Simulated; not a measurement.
BO (SMILES [B]=O) (doublet)

Input file:

```
crystal:
  periodic: [false, false, false]
  atoms:
    - {symbol: B, position_ang: [0.000000, 0.000000, -0.608033]}
    - {symbol: O, position_ang: [0.000000, 0.000000, 0.608033]}
basis:
  gaussian:
    orbitals: def2-TZVPD
total_charge: 0
magnetization:
  spin_polarized: true
  initial_magnetization: 1
hamiltonian:
  xc: pbe0
output:
  forces: true
  orbitals: {seedname: orbitals}
```

Launched as:

```sh
dft run input.yaml --threads 1 --pin off --max-ram 2610MiB --events-out events.jsonl --progress --plain --runs-dir runs
```

Geometry: BLYP-D3(BJ)/def2-SVP.

Theory: isolated molecule in a Gaussian basis; Kohn-Sham density functional theory, functional PBE0.

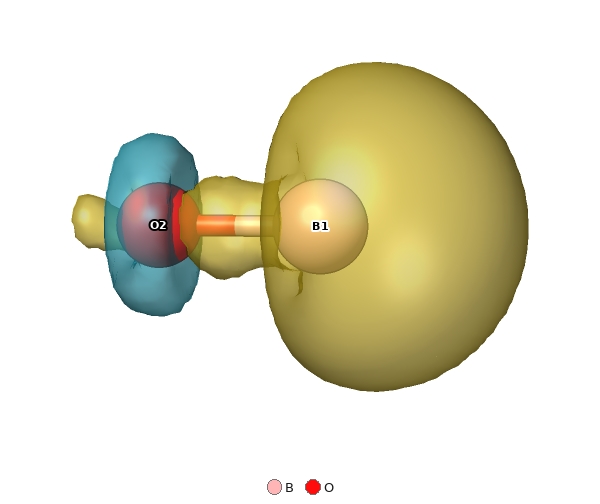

Figure 1. Isosurfaces of the spin density (α minus β) at +0.04 (yellow) and −0.04 e/Å³ (cyan), seen from one side.

Question: Describe the spin distribution.

Answer: The unpaired spin (1 electron) lies mostly on B1 (about 1.0), in electrons by Hirshfeld's partition.

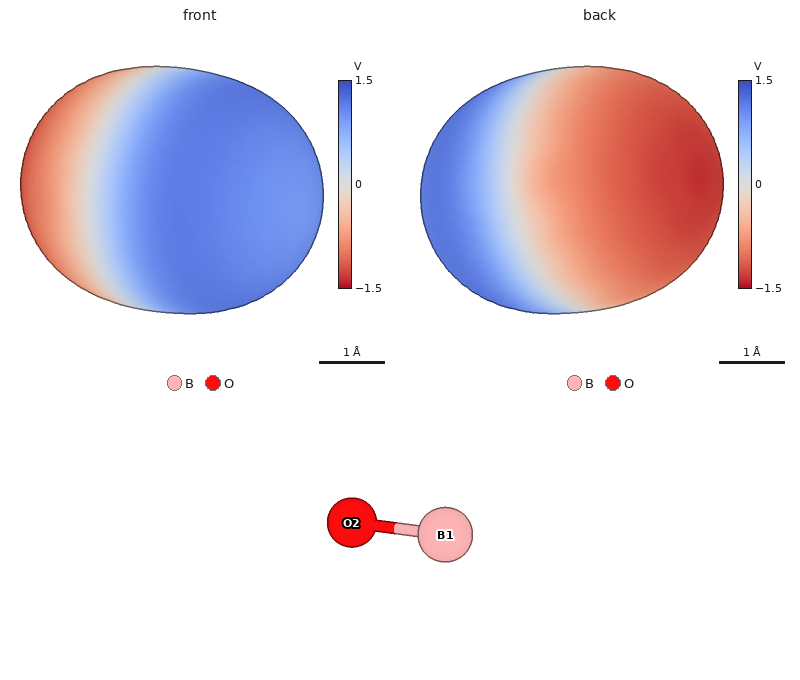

Figure 2. The molecular electrostatic potential painted on the density surface at 0.001 e/bohr³, seen from the front and from behind; the colour scale runs from red (negative) to blue (positive). The bare structure is drawn below in the same view.

Question: Where is the surface potential most negative and most positive?

Answer: The most negative region (about −1.4 V, or −32 kcal/mol for a unit charge) lies over O2, the most positive (about +1.2 V, or +28 kcal/mol for a unit charge) over B1. O2 is a likely acceptor of a hydrogen bond.

Question: What dipole moment does the calculation give?

Answer: Its dipole moment is 2.44 D.

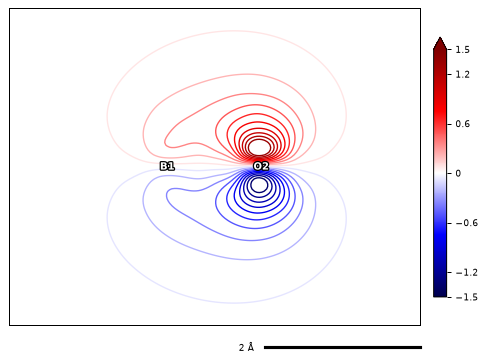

Figure 3. The HOMO (β) on a plane that holds the molecular axis (values in Å⁻³ᐟ²; the overall sign is arbitrary).

Question: Describe this orbital and give its energy.

Answer: By Hirshfeld shares it lies mainly on O2 (about 75 %) and B1 (about 25 %). It is one of a degenerate set, so its orientation is arbitrary. Its energy is −10.62 eV.

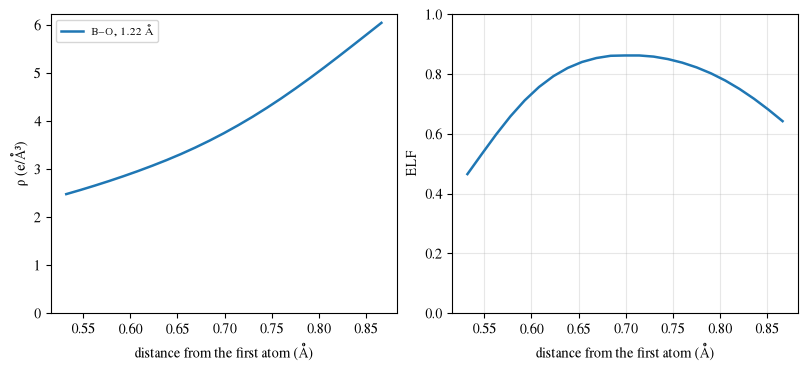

Figure 4. Electron density and electron localisation function along straight lines between neighbouring atoms. The curves leave out the atomic cores.

Question: What can be read from the curves?

Answer: B–O (1.22 Å): ρ is about 3 e/Å³ halfway; the ELF peaks at about 0.85 between the atoms: a polar covalent bond.

Timing: the run behind this (2 atoms in its input) took 1.2 s of wall time on one thread of Arm Neoverse V1. The host was shared, so the time is rough. The program was a development build.
